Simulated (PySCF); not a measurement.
X-ray absorption calculation, with input and output: C5H8O2

- system: C5H8O2 (allyl acetate), SMILES C=CCOC(C)=O
- method: core-valence-separated TDA BHandHLYP/aug-pcX-1 H:pcseg-1, K edges, non-relativistic, gas phase (PySCF 2.14.0)

The geometry comes from this level: PBE0-D3(BJ)/def2-SVP.

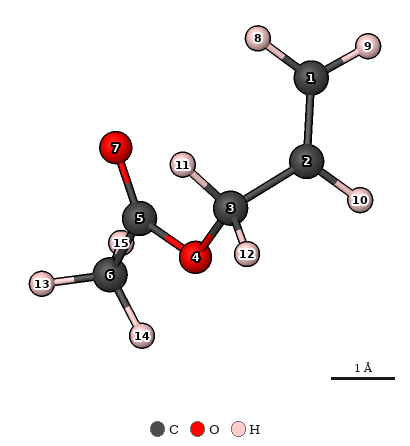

**Figure 1.** The structure (ball-and-stick view, seen at a tilt; atoms are numbered from 1 in the order of the input).

### The input
```
{"job": {"kind": "xas", "xc": "BHandHLYP", "basis": {"default": "aug-pcX-1", "H": "pcseg-1"}}, "charge": 0, "multiplicity": 1}
C      2.501540     0.592813    -0.197562
C      1.687801    -0.291403    -0.773101
C      0.703162    -1.128965    -0.021330
O     -0.638204    -0.794224    -0.389358
C     -1.213580     0.203906     0.299933
C     -2.591602     0.507867    -0.213568
O     -0.686732     0.768612     1.221268
H      2.482638     0.760883     0.883644
H      3.207766     1.185929    -0.784658
H      1.701621    -0.426299    -1.861278
H      0.828765    -1.002203     1.063431
H      0.809098    -2.192174    -0.281956
H     -3.316936     0.335626     0.594697
H     -2.850377    -0.105963    -1.083709
H     -2.643154     1.574519    -0.473802
```

The first line tells a small driver script what to run in PySCF; the rest is the geometry in Å.

Command:
```bash
OMP_NUM_THREADS=1 python <driver script> task.json out
```

### What the program printed
```
coarse grid: 12568 points
cycle   1  E = -345.3444396935  dE =  1.086e+00  |g| = 8.671e-01  |ddm| = 4.574e+00
cycle   2  E = -345.2505819049  dE =  9.386e-02  |g| = 1.180e+00  |ddm| = 1.377e+00
cycle   3  E = -345.4855696513  dE = -2.350e-01  |g| = 1.444e-01  |ddm| = 8.129e-01
cycle   4  E = -345.4885442821  dE = -2.975e-03  |g| = 7.614e-02  |ddm| = 1.539e-01
cycle   5  E = -345.4894955019  dE = -9.512e-04  |g| = 1.247e-02  |ddm| = 5.883e-02
cycle   6  E = -345.4895294312  dE = -3.393e-05  |g| = 3.564e-03  |ddm| = 1.550e-02
cycle   7  E = -345.4895328642  dE = -3.433e-06  |g| = 8.971e-04  |ddm| = 4.523e-03
final grid: 121432 points
cycle   8  E = -345.5434938340  dE = -9.595e-05  |g| = 3.402e-03  |ddm| = 5.038e-02
cycle   9  E = -345.5434943370  dE = -5.030e-07  |g| = 2.602e-03  |ddm| = 6.164e-03
cycle  10  E = -345.5434956739  dE = -1.337e-06  |g| = 6.283e-04  |ddm| = 2.458e-03
cycle  11  E = -345.5434957320  dE = -5.813e-08  |g| = 2.444e-04  |ddm| = 5.727e-04
cycle  12  E = -345.5434957433  dE = -1.128e-08  |g| = 3.449e-05  |ddm| = 2.021e-04
cycle  13  E = -345.5434957435  dE = -2.383e-10  |g| = 3.133e-05  |ddm| = 4.848e-05
```

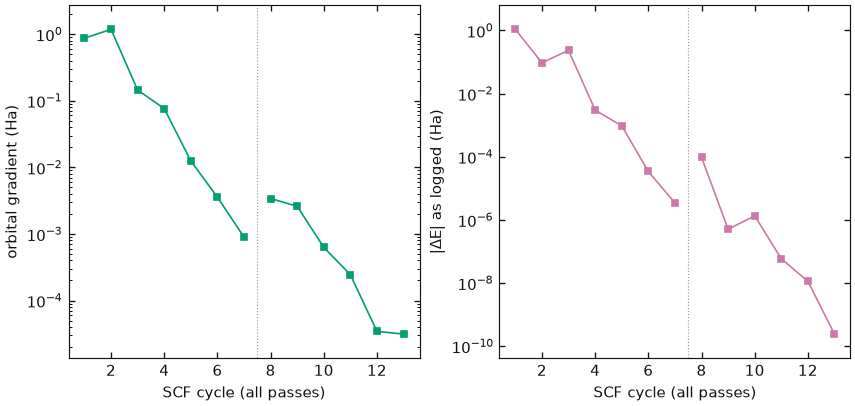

**Figure 2.** Convergence of the self-consistent field: orbital gradient and size of the energy change against the SCF cycle. The dotted line marks the change from a coarse to the final integration grid. The first 7 cycles use a coarse grid, the final grid takes over at cycle 8, and the field converges after 13 cycles in all.

```
converged SCF energy = -345.5434957435

C K edge
   eV          f      from atoms
  282.413   0.06080   C0
  282.625   0.06045   C1
  285.150   0.08717   C4
  285.509   0.00614   C5
  285.733   0.00654   C5
  285.902   0.01063   C0
  285.959   0.01834   C1
  286.363   0.02966   C2
  286.434   0.02346   C0
  286.633   0.03472   C5
  286.922   0.02566   C5
  287.032   0.00190   C1
  287.121   0.00320   C0
  287.195   0.00181   C1
  287.278   0.00088   C5
  287.317   0.00229   C1 C0
  287.328   0.00361   C0 C1
  287.388   0.01664   C2
  287.439   0.00351   C1
  287.441   0.00708   C5
  287.590   0.00214   C0
  287.867   0.00219   C0
  287.885   0.00296   C5
  287.972   0.00286   C0

O K edge
   eV          f      from atoms
  529.582   0.04452   O6
  533.048   0.02219   O3
  533.372   0.00004   O6
  533.725   0.00086   O6
  533.999   0.02087   O3
  534.099   0.00165   O6
  534.372   0.00070   O6
  534.493   0.00128   O6
  534.875   0.00017   O6
  534.927   0.00680   O3
  535.123   0.00042   O6
  535.183   0.00205   O6
```

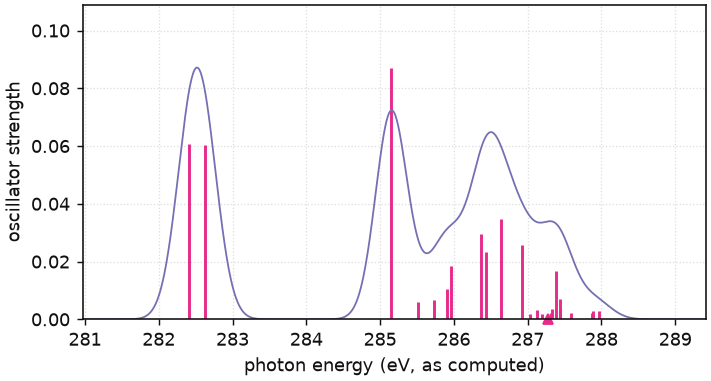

**Figure 3.** Core excitations at the C K edge, with a Gaussian envelope of 0.5 eV full width. The first lies at 282.41 eV, the strongest at 285.15 eV (f = 0.087).

### Key numbers

| quantity | value |
| --- | --- |
| outcome | converged |
| total energy | −345.543496 hartree |
| HOMO | −8.83 eV |
| LUMO | 0.52 eV |
| dipole moment | 1.73 D |
| hardware | 1 CPU thread, shared host |
| wall time | 43 s |
| peak memory | 1.1 GiB |

Hardware: one thread of Intel Xeon Platinum 8488C. The machine was shared with other jobs.
